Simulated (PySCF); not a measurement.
# C₄H₆OSi: electronic excitations at several levels of theory

Aim: compute the electronic excitations of C₄H₆OSi (`C#C/C=C\O[SiH3]`) at several levels, and see how far they spread and what each costs.

The runs use PySCF 2.14.0, with density-fitted response routines of our own; the level of theory stands in each step. All values are computed, except where a source is named. Atoms count from 0, in the outputs and in this text.

### 1 The starting structure

12 atoms, charge 0, multiplicity 1; geometry from: GFN2-xTB.

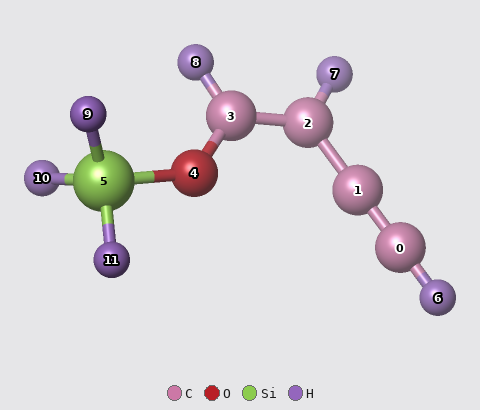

The starting geometry (carbon pink, oxygen red, silicon green, hydrogen purple), atoms numbered.

### 2 Relaxing the molecule at PBE0-D3(BJ)/def2-SVP

What the job is given:

```
{"job": {"xc": "PBE0", "basis": "def2-SVP", "d3": "d3bj", "grid": 1, "kind": "geom"}, "charge": 0, "multiplicity": 1}
C     -2.492164     1.512126     0.974705
C     -2.012707     0.457659     0.656967
C     -1.457049    -0.781573     0.285556
C     -0.181749    -0.941500    -0.079486
O      0.694066     0.073002    -0.126117
Si     2.267943     0.169210    -0.524243
H     -2.911205     2.432443     1.252465
H     -2.116671    -1.636775     0.304216
H      0.194348    -1.920381    -0.356182
H      3.071007    -0.684253     0.355636
H      2.473613    -0.271902    -1.906465
H      2.471766     1.591257    -0.318951
```

Standard output:

```text
step   0  E = -520.02222043  max force = 0.038560
step   1  E = -520.02763004  max force = 0.005884
step   2  E = -520.02744074  max force = 0.007735
step   3  E = -520.02791763  max force = 0.001901
step   4  E = -520.02789234  max force = 0.002977
step   5  E = -520.02798139  max force = 0.001609
step   6  E = -520.02802729  max force = 0.000690
step   7  E = -520.02803794  max force = 0.000399
optimisation converged
```

Wall time 46 s (1 thread, shared host).

Relaxation path: (the energy doesn't fall at every step)

```tsv
step	energy from step 0 (eV)	largest force component (eV/Å)
0	0.0000	1.9828
1	-0.1472	0.3026
2	-0.1421	0.3977
3	-0.1550	0.0978
4	-0.1543	0.1531
5	-0.1568	0.0827
6	-0.1580	0.0355
7	-0.1583	0.0205
```

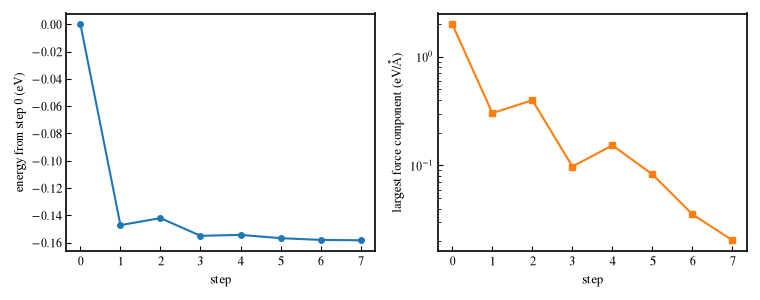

Energy and largest force along the relaxation.

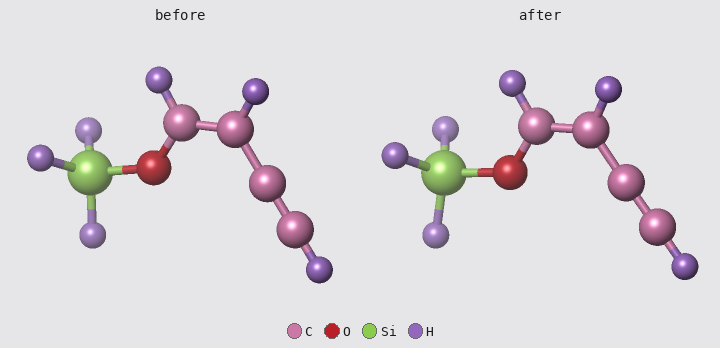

The geometry before (left) and after (right).

Distances of close pairs at the start and the end, largest changes first:

```tsv
bond	before (Å)	after (Å)	change (Å)
O4–Si5	1.626	1.681	+0.055
Si5–H11	1.451	1.484	+0.032
Si5–H10	1.465	1.493	+0.028
Si5–H9	1.465	1.493	+0.028
C0–H6	1.049	1.074	+0.025
C3–H8	1.085	1.098	+0.014
C0–C1	1.201	1.215	+0.013
C2–H7	1.080	1.094	+0.013
```

The final coordinates are the input of the step that follows.

```tsv
at the end point	value
rotational constants (GHz, main isotopes)	8.435, 1.294, 1.137
dipole moment (D)	2.04
```

### 3 TDDFT and polarisability: HF/def2-SVPD

What the job is given:

```
{"job": {"kind": "uv", "xc": "HF", "basis": "def2-SVPD", "ip": true}, "charge": 0, "multiplicity": 1}
C     -2.676731     1.312731     0.949568
C     -2.105919     0.291125     0.624263
C     -1.470278    -0.918687     0.246770
C     -0.172153    -1.028207    -0.092927
O      0.669047     0.012831    -0.105284
Si     2.289887     0.012928    -0.550782
H     -3.175761     2.219109     1.236950
H     -2.070416    -1.832667     0.225923
H      0.238110    -2.007125    -0.375607
H      3.061848    -0.908574     0.335001
H      2.427833    -0.440972    -1.966640
H      2.747725     1.415026    -0.391721
```

Method: TDDFT HF/def2-SVPD, vertical, gas phase, core orbitals frozen in the response.

Standard output:

```text
final grid: 100200 points
cycle   1  E = -518.3411939733  dE =  9.904e-01  |g| = 5.822e-01  |ddm| = 6.137e+00
cycle   2  E = -518.4265485723  dE = -8.535e-02  |g| = 2.861e-01  |ddm| = 1.938e+00
cycle   3  E = -518.4436761366  dE = -1.713e-02  |g| = 8.410e-02  |ddm| = 8.355e-01
cycle   4  E = -518.4456502139  dE = -1.974e-03  |g| = 1.579e-02  |ddm| = 4.048e-01
cycle   5  E = -518.4457328596  dE = -8.265e-05  |g| = 6.171e-03  |ddm| = 7.958e-02
cycle   6  E = -518.4457451219  dE = -1.226e-05  |g| = 1.645e-03  |ddm| = 1.827e-02
cycle   7  E = -518.4457469738  dE = -1.852e-06  |g| = 7.623e-04  |ddm| = 8.145e-03
cycle   8  E = -518.4457472706  dE = -2.968e-07  |g| = 3.211e-04  |ddm| = 2.149e-03
cycle   9  E = -518.4457473363  dE = -6.568e-08  |g| = 8.995e-05  |ddm| = 1.289e-03
cycle  10  E = -518.4457473453  dE = -9.006e-09  |g| = 4.094e-05  |ddm| = 5.171e-04
cycle  11  E = -518.4457473469  dE = -1.591e-09  |g| = 1.690e-05  |ddm| = 1.871e-04
cycle  12  E = -518.4457473473  dE = -4.449e-10  |g| = 7.718e-06  |ddm| = 9.657e-05
converged SCF energy = -518.4457473473

Static polarisability (au): isotropic 78.593, principal 55.231 70.231 110.316

Singlet excitations
state   eV       nm        f      main configurations
  1   5.5364    223.9   0.00029   H-1->L+2 0.35, H->L+11 0.12, H->L+8 0.09
  2   5.6019    221.3   0.33074   H->L+2 0.68
  3   5.9479    208.5   0.00060   H-1->L+2 0.34, H->L+11 0.12, H->L+8 0.09
  4   6.7741    183.0   0.00176   H->L+1 0.49, H->L 0.20
  5   7.3455    168.8   0.53326   H-2->L+2 0.25, H->L+2 0.18, H-1->L+11 0.13
  6   7.5285    164.7   0.03652   H->L+3 0.71
  7   7.7786    159.4   0.00236   H->L+4 0.59, H->L+1 0.09
  8   8.1701    151.8   0.00570   H->L 0.64, H->L+1 0.11
  9   8.2668    150.0   0.02991   H->L+5 0.68
 10   8.3705    148.1   0.09033   H-1->L+3 0.55, H-1->L+1 0.22, H-1->L 0.12

Triplet excitations (Tamm-Dancoff, eV): 2.9556 4.7922 5.1656 5.6288
Vertical ionisation energy (delta-SCF) = 7.4647 eV
```

It took 12 s on 1 thread, shared host.

Frontier orbitals and where they lie:

```tsv
orbital	eV	atoms
HOMO−3	-13.23	Si5 30 %, H11 22 %, O4 22 %
HOMO−2	-12.04	C1 30 %, C0 22 %, C2 19 %
HOMO−1	-10.53	C0 43 %, C1 42 %, C2 6 %
HOMO	-8.76	C2 23 %, C0 21 %, C3 20 %
LUMO	2.32	Si5 63 %, H11 7 %, H10 7 %
LUMO+1	2.53	Si5 28 %, C3 14 %, H9 11 %
LUMO+2	2.94	C3 22 %, C2 16 %, C0 13 %
```

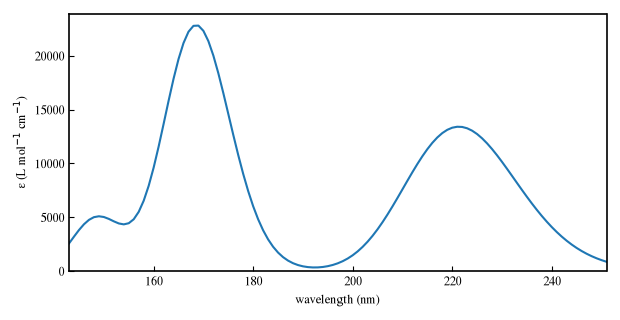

Absorption spectrum: each of the 10 states is a Gaussian band of 0.4 eV half-width at 1/e. Beyond the last state computed it falls off for lack of states.

Further results of this job:

```tsv
property	computed
dipole moment (D)	2.10
polarisability (Å³)	11.65
HOMO–LUMO gap (eV)	11.08
−ε(HOMO) (eV)	8.76
```

### 4 Excited states and response: LDA/def2-SVPD

Settings changed since step 3:

```diff
@@ -1,2 +1,2 @@
-{"job": {"kind": "uv", "xc": "HF", "basis": "def2-SVPD", "ip": true}, "charge": 0, "multiplicity": 1}
+{"job": {"kind": "uv", "xc": "LDA", "basis": "def2-SVPD", "ip": true}, "charge": 0, "multiplicity": 1}
 C     -2.676731     1.312731     0.949568
```

Level: TDDFT LDA/def2-SVPD, vertical, gas phase, core orbitals frozen in the response.

Standard output:

```text
coarse grid: 10776 points
cycle   1  E = -517.0763707884  dE =  5.871e-01  |g| = 7.243e-01  |ddm| = 1.072e+01
cycle   2  E = -516.6738553201  dE =  4.025e-01  |g| = 1.565e+00  |ddm| = 3.680e+00
cycle   3  E = -517.1815582727  dE = -5.077e-01  |g| = 2.277e-01  |ddm| = 2.401e+00
cycle   4  E = -517.1879582228  dE = -6.400e-03  |g| = 1.414e-01  |ddm| = 6.096e-01
cycle   5  E = -517.1929598878  dE = -5.002e-03  |g| = 6.344e-02  |ddm| = 2.862e-01
cycle   6  E = -517.1940309330  dE = -1.071e-03  |g| = 2.114e-02  |ddm| = 9.791e-02
cycle   7  E = -517.1941151810  dE = -8.425e-05  |g| = 1.181e-02  |ddm| = 4.986e-02
cycle   8  E = -517.1941511422  dE = -3.596e-05  |g| = 1.096e-03  |ddm| = 1.671e-02
cycle   9  E = -517.1941514383  dE = -2.961e-07  |g| = 3.357e-04  |ddm| = 2.804e-03
final grid: 100200 points
cycle  10  E = -517.2921402428  dE = -2.984e-05  |g| = 1.662e-03  |ddm| = 1.294e-01
cycle  11  E = -517.2921394202  dE =  8.226e-07  |g| = 2.440e-03  |ddm| = 1.159e-02
cycle  12  E = -517.2921406896  dE = -1.269e-06  |g| = 1.077e-03  |ddm| = 5.170e-03
cycle  13  E = -517.2921409068  dE = -2.171e-07  |g| = 5.447e-04  |ddm| = 1.843e-03
cycle  14  E = -517.2921409777  dE = -7.089e-08  |g| = 1.518e-04  |ddm| = 8.223e-04
cycle  15  E = -517.2921409832  dE = -5.494e-09  |g| = 5.019e-05  |ddm| = 2.486e-04
cycle  16  E = -517.2921409837  dE = -4.998e-10  |g| = 2.730e-05  |ddm| = 1.000e-04
converged SCF energy = -517.2921409837

Static polarisability (au): isotropic 88.158, principal 59.850 79.521 125.104

Singlet excitations
state   eV       nm        f      main configurations
  1   4.4056    281.4   0.00002   H->L+1 1.00
  2   5.0099    247.5   0.00087   H-1->L 0.98
  3   5.0419    245.9   0.40015   H->L 0.86
  4   5.4025    229.5   0.00111   H->L+2 0.98
  5   5.5169    224.7   0.03029   H-1->L+1 0.96
  6   5.5794    222.2   0.00336   H->L+3 0.99
  7   5.7706    214.9   0.00040   H->L+4 1.00
  8   6.1865    200.4   0.01235   H->L+5 0.88
  9   6.3397    195.6   0.02644   H-2->L 0.46, H-3->L 0.42
 10   6.3589    195.0   0.02388   H-3->L 0.57, H-2->L 0.33

Triplet excitations (Tamm-Dancoff, eV): 3.3876 4.3408 4.8101 5.2707
Vertical ionisation energy (delta-SCF) = 8.5206 eV
Vertical electron affinity (delta-SCF) = -0.7579 eV
```

It took 78 s on 1 thread, shared host.

This run: HOMO -5.64 eV, LUMO -1.80 eV; lowest singlet 4.41 eV.

### 5 Ultraviolet spectrum: PBE/def2-SVPD

Settings changed since step 4:

```diff
@@ -1,2 +1,2 @@
-{"job": {"kind": "uv", "xc": "LDA", "basis": "def2-SVPD", "ip": true}, "charge": 0, "multiplicity": 1}
+{"job": {"kind": "uv", "xc": "PBE", "basis": "def2-SVPD", "ip": true}, "charge": 0, "multiplicity": 1}
 C     -2.676731     1.312731     0.949568
```

With the program's defaults for keys left out, this is: TDDFT PBE/def2-SVPD, vertical, gas phase, core orbitals frozen in the response.

Standard output:

```text
coarse grid: 10776 points
cycle   1  E = -519.7737524794  dE =  6.014e-01  |g| = 7.262e-01  |ddm| = 9.850e+00
cycle   2  E = -519.3934988815  dE =  3.803e-01  |g| = 1.525e+00  |ddm| = 3.735e+00
cycle   3  E = -519.8805056814  dE = -4.870e-01  |g| = 2.160e-01  |ddm| = 2.442e+00
cycle   4  E = -519.8865739589  dE = -6.068e-03  |g| = 1.299e-01  |ddm| = 6.017e-01
cycle   5  E = -519.8907347841  dE = -4.161e-03  |g| = 6.061e-02  |ddm| = 2.736e-01
cycle   6  E = -519.8917327955  dE = -9.980e-04  |g| = 1.859e-02  |ddm| = 9.559e-02
cycle   7  E = -519.8917899483  dE = -5.715e-05  |g| = 1.179e-02  |ddm| = 4.277e-02
cycle   8  E = -519.8918259157  dE = -3.597e-05  |g| = 9.806e-04  |ddm| = 1.707e-02
cycle   9  E = -519.8918261587  dE = -2.430e-07  |g| = 2.964e-04  |ddm| = 2.551e-03
final grid: 100200 points
cycle  10  E = -519.9939281926  dE = -1.172e-05  |g| = 1.249e-02  |ddm| = 1.532e-01
cycle  11  E = -519.9937941991  dE =  1.340e-04  |g| = 2.813e-02  |ddm| = 4.646e-02
cycle  12  E = -519.9939554720  dE = -1.613e-04  |g| = 4.731e-03  |ddm| = 3.403e-02
cycle  13  E = -519.9939613845  dE = -5.913e-06  |g| = 9.470e-04  |ddm| = 7.204e-03
cycle  14  E = -519.9939615948  dE = -2.103e-07  |g| = 2.580e-04  |ddm| = 1.762e-03
cycle  15  E = -519.9939616105  dE = -1.565e-08  |g| = 1.219e-04  |ddm| = 5.823e-04
cycle  16  E = -519.9939616139  dE = -3.432e-09  |g| = 4.677e-05  |ddm| = 2.218e-04
cycle  17  E = -519.9939616146  dE = -6.726e-10  |g| = 4.326e-06  |ddm| = 8.751e-05
converged SCF energy = -519.9939616146

Static polarisability (au): isotropic 86.856, principal 58.608 78.279 123.680

Singlet excitations
state   eV       nm        f      main configurations
  1   4.4566    278.2   0.00001   H->L+1 1.00
  2   5.0472    245.6   0.00621   H-1->L 0.97
  3   5.0586    245.1   0.38744   H->L 0.84
  4   5.3710    230.8   0.00232   H->L+2 0.98
  5   5.4782    226.3   0.00150   H->L+3 0.98
  6   5.5808    222.2   0.02954   H-1->L+1 0.96
  7   5.7710    214.8   0.00016   H->L+4 1.00
  8   6.1706    200.9   0.01019   H->L+5 0.92
  9   6.3340    195.7   0.00226   H->L+6 1.00
 10   6.4052    193.6   0.07071   H-2->L 0.81, H-1->L+2 0.08

Triplet excitations (Tamm-Dancoff, eV): 3.2488 4.3791 4.7431 5.2399
Vertical ionisation energy (delta-SCF) = 8.2949 eV
Vertical electron affinity (delta-SCF) = -0.9577 eV
```

It took 2.3 min on 1 thread, shared host.

In short: HOMO -5.45 eV, LUMO -1.56 eV; lowest singlet 4.46 eV.

(Continued in part 2 of 2.)
